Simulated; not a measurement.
# Simulated STM of W(100)-(2x1)-O, hollow site, part 2 of 3

Wanted: filled- and empty-state images of W(100)-(2x1)-O, hollow site.

Plane-wave DFT, PBE, built-in PAW (the session's first sound run).

So far, work function, upper face (eV): step 2 (relaxing the slab) 4.06.

## Step 3: Images and spectra

This step: plane-wave DFT, PBE, built-in PAW; Tersoff-Hamann images.

In the Tersoff-Hamann model the current follows the density of the states between the Fermi level and the bias, at the tip's place. That density is a faint tail, so the mesh is dense, empty bands are added and converged tightly, and narrow windows give the spectrum.

The input, input.yaml:

```yaml
crystal:
  lattice:
    - [6.32, 0.0, 0.0]
    - [0.0, 3.16, 0.0]
    - [0.0, 0.0, 23.9630676481]
  atoms:
    - { symbol: W, position: [0.0, 0.0, 0.3547125153] }
    - { symbol: W, position: [0.5, 0.0, 0.3547125153] }
    - { symbol: W, position: [0.25, 0.5, 0.4206473123] }
    - { symbol: W, position: [0.75, 0.5, 0.4206473123] }
    - { symbol: W, position: [0.0023645378, 0.0, 0.487647944] }
    - { symbol: W, position: [0.4976354622, 0.0, 0.487647944] }
    - { symbol: W, position: [0.25, 0.5, 0.5538737729] }
    - { symbol: W, position: [0.75, 0.5, 0.5539385637] }
    - { symbol: W, position: [-0.0288367428, 0.0, 0.6194098296] }
    - { symbol: W, position: [0.5288367428, 0.0, 0.6194098296] }
    - { symbol: O, position: [0.25, 0.5, 0.6415944699] }
kpoints:
  mp_grid: { grid: [10, 20, 1] }
hamiltonian:
  xc: pbe
scf:
  occupations: { method: fermi_dirac, width: 0.05 }
  convergence: { dr2_threshold: 1.0e-09 }
  n_extra_bands: 23
efield:
  axis: 3
  dipole_correction: true
  ramp_position: 0.97
  ramp_width: 0.06
output:
  band_densities:
    - { e_range: [-0.1, 0] }
    - { e_range: [-0.5, 0] }
    - { e_range: [-1.0, 0] }
    - { e_range: [0, 0.1] }
    - { e_range: [0, 0.5] }
    - { e_range: [0, 1.0] }
    - { e_range: [-2.0, -1.8] }
    - { e_range: [-1.8, -1.6] }
    - { e_range: [-1.6, -1.4] }
    - { e_range: [-1.4, -1.2] }
    - { e_range: [-1.2, -1.0] }
    - { e_range: [-1.0, -0.8] }
    - { e_range: [-0.8, -0.6] }
    - { e_range: [-0.6, -0.4] }
    - { e_range: [-0.4, -0.2] }
    - { e_range: [-0.2, 0.0] }
    - { e_range: [0.0, 0.2] }
    - { e_range: [0.2, 0.4] }
    - { e_range: [0.4, 0.6] }
    - { e_range: [0.6, 0.8] }
    - { e_range: [0.8, 1.0] }
    - { e_range: [1.0, 1.2] }
    - { e_range: [1.2, 1.4] }
    - { e_range: [1.4, 1.6] }
    - { e_range: [1.6, 1.8] }
    - { e_range: [1.8, 2.0] }
  band_residual_tolerance: 0.0001
  dos: { projected: true, e_range: [-5, 4] }
  write_potential: true
  write_density: true
  volumetric_format: npy
```

Launch:

```console
$ dft run input.yaml --threads 4 --pin off --max-ram 6144MiB --backend cpu --events-out ev --progress --plain --runs-dir out
```

Numbers of over 12 decimals in the logs are rounded to 6 here.

Log:

```text
[...]
Crystal: 11 atoms, lattice volume = 478.571 Å³
Basis set: ecut = 420 eV, 9371 PW (Γ)
Bands: 96, of which v1, the nominal top of the filled ones, is band 73 counted from 1 (72 counted from 0)
Symmetry: 4 space group operations
[...]
k-points: 66 of 200
[...]
SCF iter   1: F=—  HF=-104406.242699 eV  |F-HF|=—  |Δ(HF+E_count)|=         —  Δρ=6.14e-3  dr2=4.85e-1  ethr=1.77e-3  p=0.008 e·Å  D=2.84e-3 V/Å  ΔV_dip=-0.07 eV  dr2_dipole=2.13e-2  V_vac-E_F(+/−)=4.25/4.32 eV  ⟨swp⟩=8.5  Hψ=29362  notcnv=0  defer=254
[...]
SCF iter  12: F=-104406.195886 eV  HF=-104406.195886 eV  |F-HF|=1.31e-10  |Δ(HF+E_count)|=  2.91e-11  Δρ=1.50e-7  dr2=4.12e-10  ethr=1.00e-12  p=0.016 e·Å  D=5.91e-3 V/Å  ΔV_dip=-0.14 eV  dr2_dipole=4.98e-11  V_vac-E_F(+/−)=4.08/4.22 eV  ⟨swp⟩=17.5  Hψ=23660  notcnv=0
SCF 1 converged in 12 iterations: F = -104406.195886 eV  dr2 = 4.12e-10
[...]
NSCF: frozen V_eff on 17 k-points
efield: sawtooth ramp at fractional position 0.9700 (kept from the solve that this one continues, or follows in the run), width 0.0600; the density the first Hamiltonian is built on has a dipole p = 0.016 e·Å; the dipole correction subtracts the counter field D = 5.91e-3 V/Å, which shifts the + side's vacuum level by -0.14 eV against the − side's; the planar-averaged density in the ramp window peaks in size at 2.7e-6 e/Å³
[...]
SCF converged after 12 iterations
Free energy (F): -104406.195886 eV
[...]
Internal energy: -104406.118749 eV  (E = F + TS)
E sigma→0 (E₀):  -104406.157317 eV
Entropy (-TS):   -0.077137 eV (-7.012 meV/atom)
Fermi energy:    5.015704 eV
Dipole field:    D = 0.005901 V/Å  (p = 0.015607 e·Å, saw-weighted, corrected)
Work function:   Φ+ = 4.0798 eV   Φ− = 4.2212 eV
[...]
--- Band table (eV; the first three rows and the last of 66) ---
  k-point 0: bands = [... 69 lower, 4.3332, 4.5030, 4.5337, 4.7297, 5.0097, 5.0817, 5.1950, 5.3997, ... 19 higher]
  k-point 1: bands = [... 69 lower, 4.4238, 4.5065, 4.6255, 4.7245, 4.8090, 5.2073, 5.3537, 5.3963, ... 19 higher]
  k-point 2: bands = [... 69 lower, 4.4874, 4.5293, 4.6467, 4.7721, 4.8859, 5.1223, 5.1777, 5.3711, ... 19 higher]
  k-point 65: bands = [... 69 lower, 3.9598, 4.7231, 4.7946, 5.5862, 5.7694, 5.9170, 5.9550, 6.2528, ... 19 higher]
--- Band densities, each state counted as filled ---
  window                                       electrons  max residual (eV)  cut levels
  e_range: [-0.1, 0]                            0.950000             5.4e-6           0
  e_range: [-0.5, 0]                            5.170000             5.4e-6           0
  e_range: [-1, 0]                              9.090000             5.4e-6           0
  e_range: [0, 0.1]                             0.910000             1.8e-5           0
  e_range: [0, 0.5]                             4.560000             3.9e-5           0
  e_range: [0, 1]                               9.560000             3.9e-5           0
  e_range: [-2, -1.8]                           2.300000             2.9e-6           0
  e_range: [-1.8, -1.6]                         2.060000             2.8e-6           0
  e_range: [-1.6, -1.4]                         2.170000             2.9e-6           0
  e_range: [-1.4, -1.2]                         1.730000             2.9e-6           0
  e_range: [-1.2, -1]                           1.740000             2.8e-6           0
  e_range: [-1, -0.8]                           2.090000             3.0e-6           0
  e_range: [-0.8, -0.6]                         0.980000             3.0e-6           0
  e_range: [-0.6, -0.4]                         1.820000             3.0e-6           0
  e_range: [-0.4, -0.2]                         2.310000             3.1e-6           0
  e_range: [-0.2, 0]                            1.890000             5.4e-6           0
  e_range: [0, 0.2]                             1.860000             2.6e-5           0
  e_range: [0.2, 0.4]                           1.660000             3.9e-5           0
  e_range: [0.4, 0.6]                           2.230000             3.4e-5           0
  e_range: [0.6, 0.8]                           2.160000             3.3e-5           0
  e_range: [0.8, 1]                             1.650000             3.5e-5           0
  e_range: [1, 1.2]                             2.450000             3.5e-5           0
  e_range: [1.2, 1.4]                           2.700000             3.4e-5           0
  e_range: [1.4, 1.6]                           2.670000             3.5e-5           0
  e_range: [1.6, 1.8]                           3.420000             2.8e-5           0
  e_range: [1.8, 2]                             2.880000             2.9e-5           0
```

Wall time 3.6 min (4 threads of Arm Neoverse V1, shared host); peak memory 3.3 GiB.

Numbers from this step:

```
energy at zero smearing        : -104406.1573 eV
work function, upper face      : 4.080 eV
work function, lower face      : 4.221 eV
dipole along the normal        : 0.01561 e·Å
decay constant at -0.1 V       : 1.067 Å⁻¹
decay constant at -0.5 V       : 1.071 Å⁻¹
decay constant at -1 V         : 1.078 Å⁻¹
decay constant at +0.1 V       : 1.077 Å⁻¹
decay constant at +0.5 V       : 1.063 Å⁻¹
decay constant at +1 V         : 1.007 Å⁻¹
step between the vacuum levels : -0.1414 eV
```

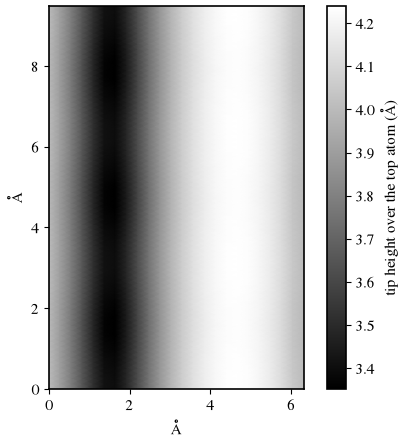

Tip height over the top atom over a1 and a2. Constant current at the density 3.865e-06 e/Å^3, sample bias +0.1 V. The cell is repeated, with its origin at the lower left corner.

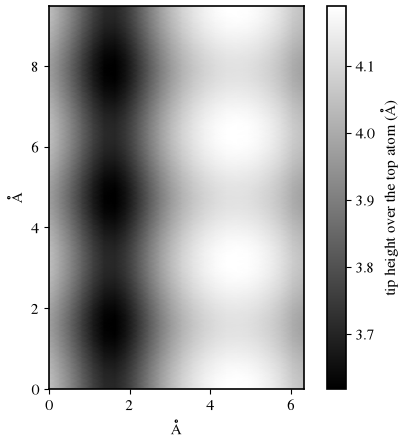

Tip height over the top atom over a1 and a2. Constant current at the density 6.821e-05 e/Å^3, sample bias +1 V. The cell is repeated, with its origin at the lower left corner.

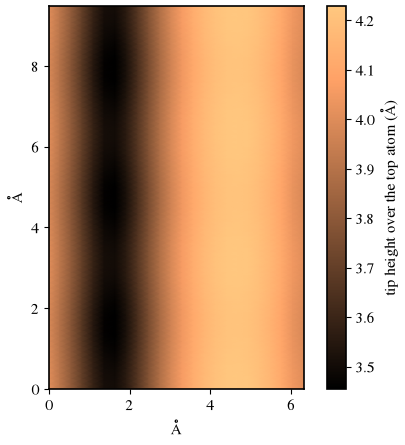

Tip height over the top atom over a1 and a2. Constant current at the density 2.703e-05 e/Å^3, sample bias -0.5 V. The cell is repeated, with its origin at the lower left corner.

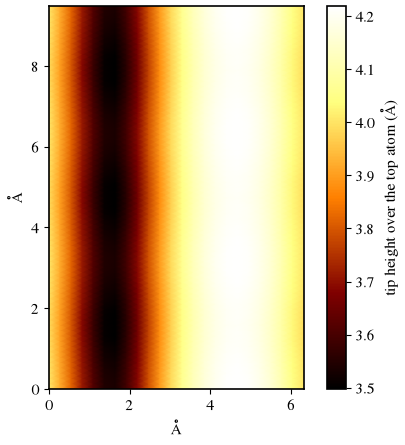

Tip height over the top atom over a1 and a2. Constant current at the density 3.241e-05 e/Å^3, sample bias -1 V. The cell is repeated, with its origin at the lower left corner.

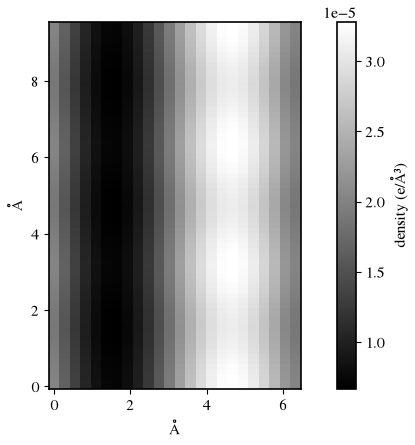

Density over a1 and a2. Constant height 4 Å over the top atom, sample bias +0.5 V. The cell is repeated, with its origin at the lower left corner.

Table of local density of states 4 A over the top atom by energy, zero at the Fermi level; values in e/(Å³ eV):

| energy (eV) | mean over the cell | over O (atom 11) | over W (atom 9) |
| --- | --- | --- | --- |
| -1.90 | 2.0e-6 | 3.9e-7 | 2.3e-6 |
| -1.70 | 2.7e-6 | 4.4e-7 | 3.1e-6 |
| -1.50 | 4.7e-6 | 9.4e-7 | 5.1e-6 |
| -1.30 | 6.3e-6 | 2.2e-6 | 6.2e-6 |
| -1.10 | 9.7e-6 | 4.7e-6 | 9.9e-6 |
| -0.90 | 1.1e-5 | 5.9e-6 | 1.1e-5 |
| -0.70 | 5.9e-6 | 2.4e-6 | 5.9e-6 |
| -0.50 | 3.2e-5 | 1.6e-5 | 3.2e-5 |
| -0.30 | 5.4e-5 | 2.1e-5 | 5.5e-5 |
| -0.10 | 5.9e-5 | 2.0e-5 | 6.0e-5 |
| -0.05 | 5.8e-5 | 2.1e-5 | 5.8e-5 |
| 0.05 | 3.9e-5 | 1.2e-5 | 3.9e-5 |
| 0.10 | 4.1e-5 | 1.3e-5 | 4.2e-5 |
| 0.30 | 3.6e-5 | 1.3e-5 | 3.8e-5 |
| 0.50 | 6.3e-5 | 2.1e-5 | 6.9e-5 |
| 0.70 | 1.2e-4 | 8.5e-5 | 1.4e-4 |
| 0.90 | 7.7e-5 | 4.4e-5 | 9.2e-5 |
| 1.10 | 8.4e-5 | 5.3e-5 | 1.0e-4 |
| 1.30 | 9.2e-5 | 9.4e-5 | 1.2e-4 |
| 1.50 | 1.1e-4 | 1.4e-4 | 1.4e-4 |
| 1.70 | 1.6e-4 | 1.9e-4 | 2.0e-4 |
| 1.90 | 9.7e-5 | 9.1e-5 | 1.2e-4 |

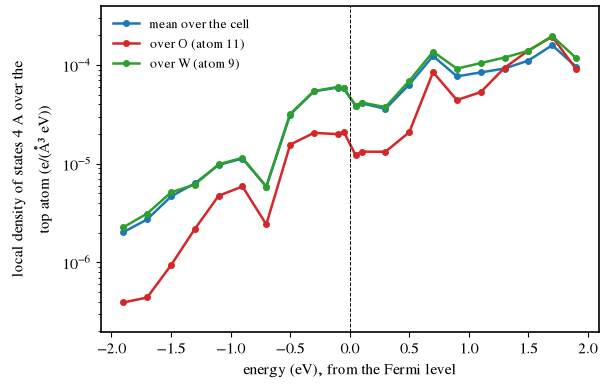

Local density of states 4 A over the top atom, plotted against energy.

States from -0.1 to 0 eV. The planar mean of the window's density by height over the top atom:

| height over the top atom (Å) | planar mean of the window's density (e/Å³) |
| --- | --- |
| 1.50 | 8.2e-4 |
| 1.75 | 5.3e-4 |
| 2.00 | 3.3e-4 |
| 2.25 | 2.1e-4 |
| 2.50 | 1.3e-4 |
| 2.75 | 7.8e-5 |
| 3.00 | 4.7e-5 |
| 3.25 | 2.8e-5 |
| 3.50 | 1.7e-5 |
| 3.75 | 9.9e-6 |
| 4.00 | 5.8e-6 |
| 4.25 | 3.4e-6 |
| 4.50 | 2.0e-6 |
| 4.75 | 1.1e-6 |
| 5.00 | 6.6e-7 |
| 5.25 | 3.8e-7 |
| 5.50 | 2.2e-7 |
| 5.75 | 1.2e-7 |
| 6.00 | 7.2e-8 |
| 6.25 | 4.1e-8 |
| 6.50 | 2.3e-8 |
| 6.75 | 1.3e-8 |
| 7.00 | 7.5e-9 |

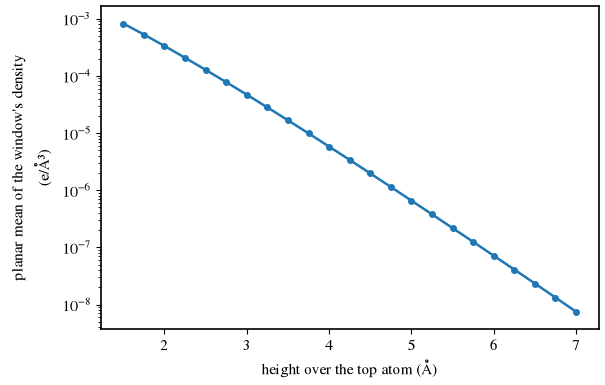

Planar mean of the window's density, plotted against height over the top atom.

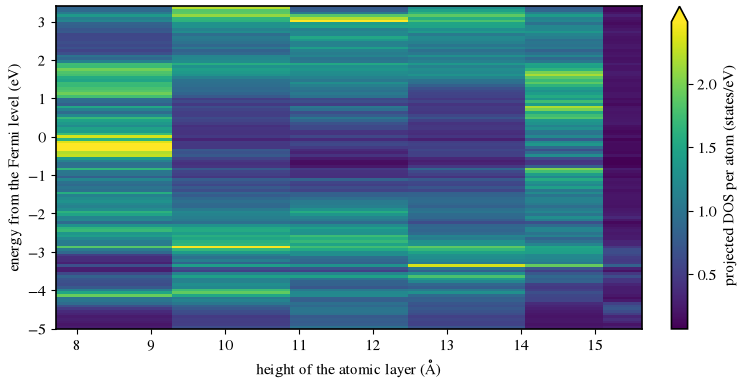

Projected DOS per atom over height of the atomic layer and energy from the Fermi level. Layers: W2 W2 W2 W2 W2 O from below.

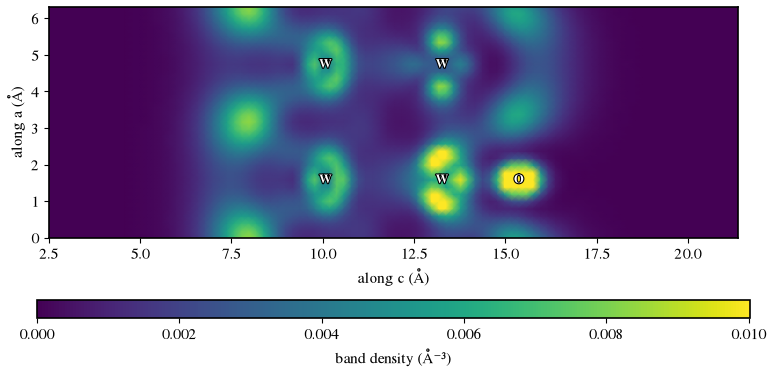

Band density in the ca plane at fractional y = 0.500, with atoms of W and O within 0.2 Å of it. The far vacuum is left out of the map.

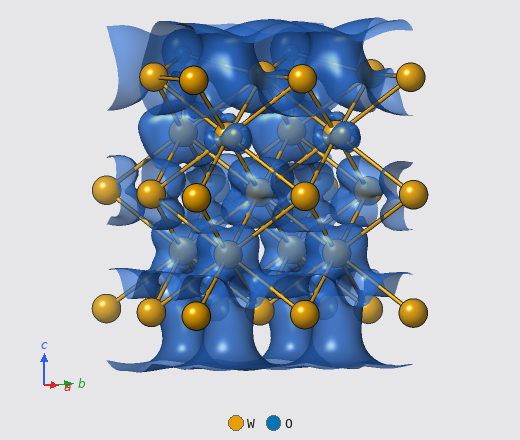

Surface of band density = 0.0039 Å⁻³, which holds about 70 % of the integral of its size. 1×2×1 cells are drawn.

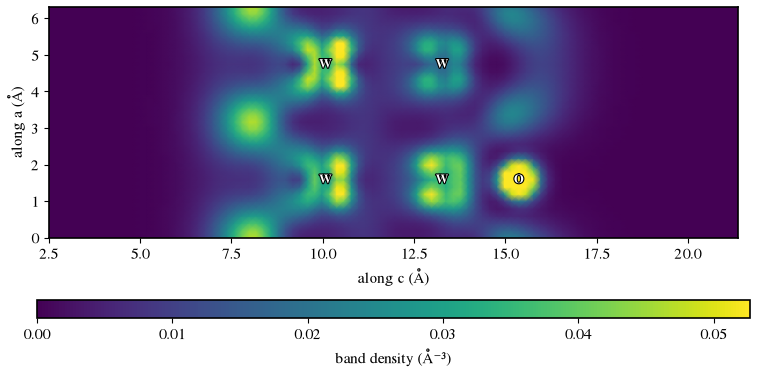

Band density in the ca plane at fractional y = 0.500, with atoms of W and O within 0.2 Å of it. The far vacuum is left out of the map.

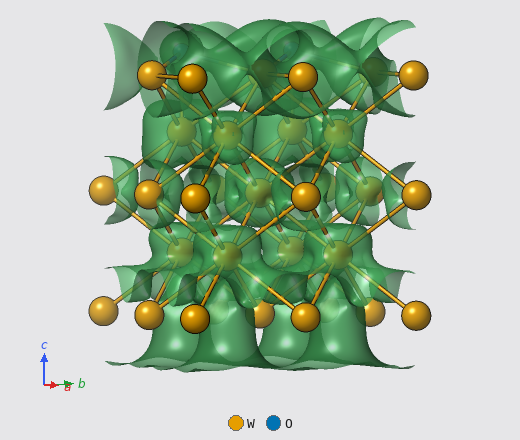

Surface of band density = 0.022 Å⁻³, which holds about 70 % of the integral of its size. 1×2×1 cells are drawn.

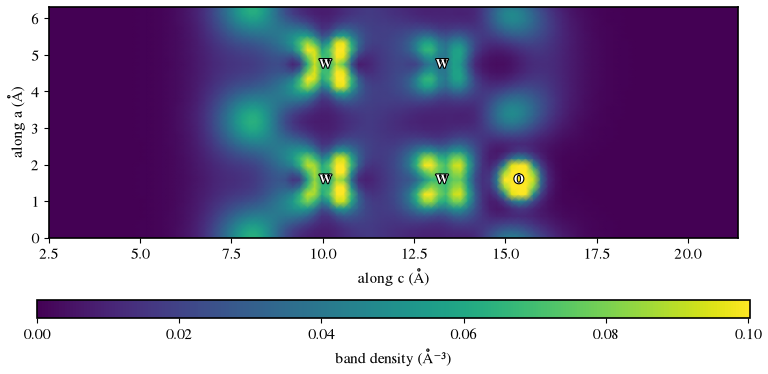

Band density in the ca plane at fractional y = 0.500, with atoms of W and O within 0.2 Å of it. The far vacuum is left out of the map.

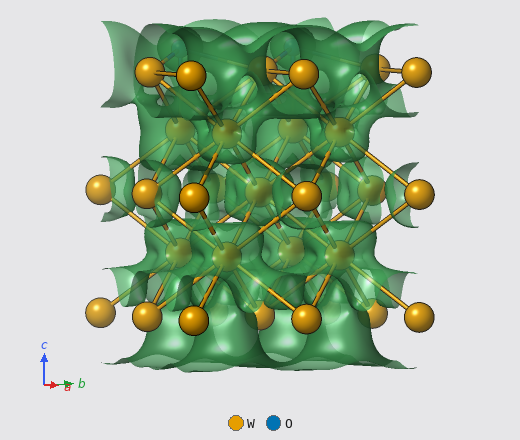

Surface of band density = 0.039 Å⁻³, which holds about 70 % of the integral of its size. 1×2×1 cells are drawn.

By hand: a state at energy E under a flat barrier decays with κ = 0.512 √(barrier in eV) Å⁻¹. For the window at +0.1 V the mean barrier is 4.08 − (+0.05) = 4.03 eV, so κ = 1.03 Å⁻¹ for states at the zone centre; the fit gives 1.08 Å⁻¹. It is larger, as for states with momentum along the surface, which decay faster.

Over the biases and setpoints the corrugation runs from 0.58 to 0.90 Å.

[end of part 2 of 3]

[Logs are printed without paths, hosts, clocks, repeated set-up lines and the standing remarks that a program may print on its own settings, such as how far it seeks lower states.]

[Hosts, paths, dates, database ids (printed as entryN), source tags and the programs' standing remarks are cut or masked in the printed files.]
